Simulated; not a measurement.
C₇H₁₀Cl₃HfN

| atom | x (Å) | y (Å) | z (Å) |
| --- | --- | --- | --- |
| Hf | -0.9316 | -0.9240 | -1.6075 |
| C | 0.0909 | -0.1150 | 0.6081 |
| N | 0.7735 | 1.0746 | 0.6723 |
| C | 2.1625 | 1.1152 | 0.2485 |
| C | 0.0260 | 2.3134 | 0.7983 |
| C | 0.6399 | -1.4014 | 0.2612 |
| C | -0.4106 | -2.3749 | 0.3325 |
| C | -1.6177 | -1.7005 | 0.6435 |
| C | -1.3291 | -0.3012 | 0.7679 |
| H | 2.5978 | 2.0937 | 0.5253 |
| H | 2.2839 | 0.9689 | -0.8502 |
| H | 2.7496 | 0.3277 | 0.7662 |
| H | 0.7265 | 3.1394 | 1.0247 |
| H | -0.5435 | 2.5719 | -0.1250 |
| H | -0.6964 | 2.2468 | 1.6384 |
| H | 1.6890 | -1.6138 | 0.0318 |
| H | -0.2993 | -3.4493 | 0.1409 |
| H | -2.6105 | -2.1579 | 0.7356 |
| H | -2.0606 | 0.4804 | 0.9964 |
| Cl | 1.0624 | -0.6938 | -2.8966 |
| Cl | -2.1348 | 1.0792 | -2.0864 |
| Cl | -2.1677 | -2.6794 | -2.6259 |

Geometry: PBE-D4/def2-SVP; core potentials replace the inner electrons of Hf; not at a stationary point (largest force 0.6 eV/Å).

Level of theory: RKS PBE0-D4/def2-TZVP.

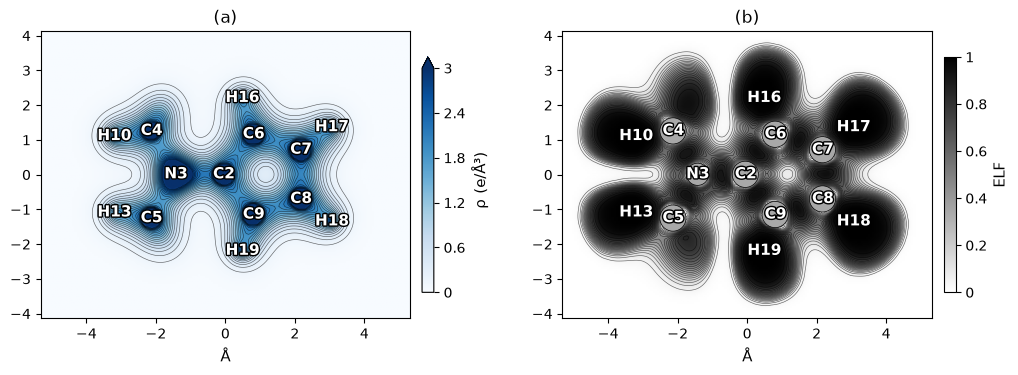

Figure 1. (a) electron density; (b) ELF on the plane of atoms C9, C8 and H18. Grey discs cover the atomic cores in the ELF map.

What does the map show?

Atoms in the plane: C, N and H. C–N (1.37 Å): ρ at the midpoint is about 2.3 e/Å³; the ELF peaks at about 0.90 between the atoms; localised, covalent bonding. C–C (1.42 Å): ρ at the midpoint is about 2 e/Å³; the ELF peaks at about 0.95 between the atoms (a covalent bond). C–H (1.09 Å): ρ is about 2 e/Å³ halfway; the ELF climbs to about 1 towards the hydrogen, as it does in any bond to H: a covalent bond by its length. C–N (1.45 Å): ρ at the midpoint is about 1.9 e/Å³; the ELF peaks at about 0.90 between the atoms (a shared electron pair).

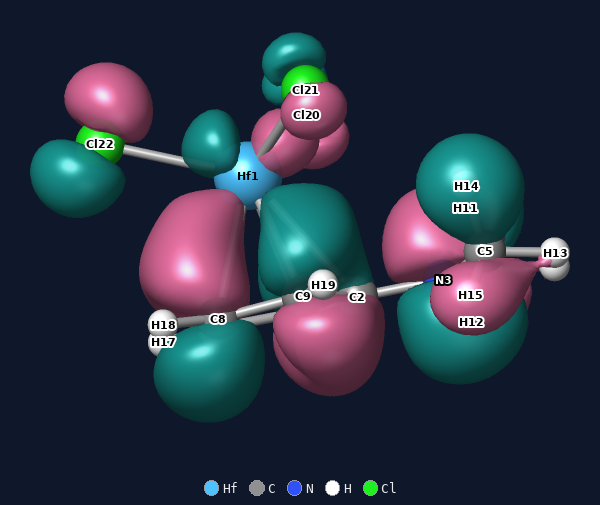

Figure 2. One frontier orbital at ±0.06 Å⁻³ᐟ² (teal and pink are the two phases), seen from one side.

Which orbital is it: HOMO or LUMO?

The HOMO, at −6.23 eV. Its weight (Hirshfeld) is mainly on N3 (about 30 %), Hf1 (about 10 %), C2 (about 10 %), C8 (about 10 %), C7 (about 10 %), C9 (about 5 %) and C6 (about 5 %).

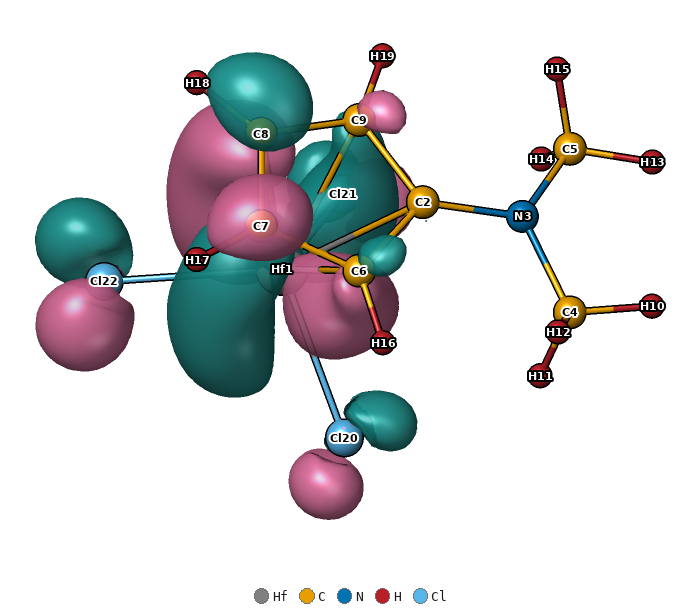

Figure 3. The LUMO at ±0.1 Å⁻³ᐟ² (teal and pink are the two phases), seen at a tilt.

Where does this orbital lie, and at what energy?

Its weight (Hirshfeld) is mainly on Hf1 (about 50 %), Cl22 (about 10 %), C7 (about 10 %) and C8 (about 10 %). Its energy is −1.54 eV.

The PBE0-D4/def2-TZVP single point behind this (22 atoms in its input) took 10 s of wall time on one NVIDIA H100 GPU, with 2 threads of AMD EPYC 7R13. Command: `dft run in.yaml --threads 2 --pin off --events-out ev --progress --plain --max-ram 32768MiB --backend cuda --devices 0, --max-vram 18GiB`. The host and GPU were shared with other jobs. The program was a development build.
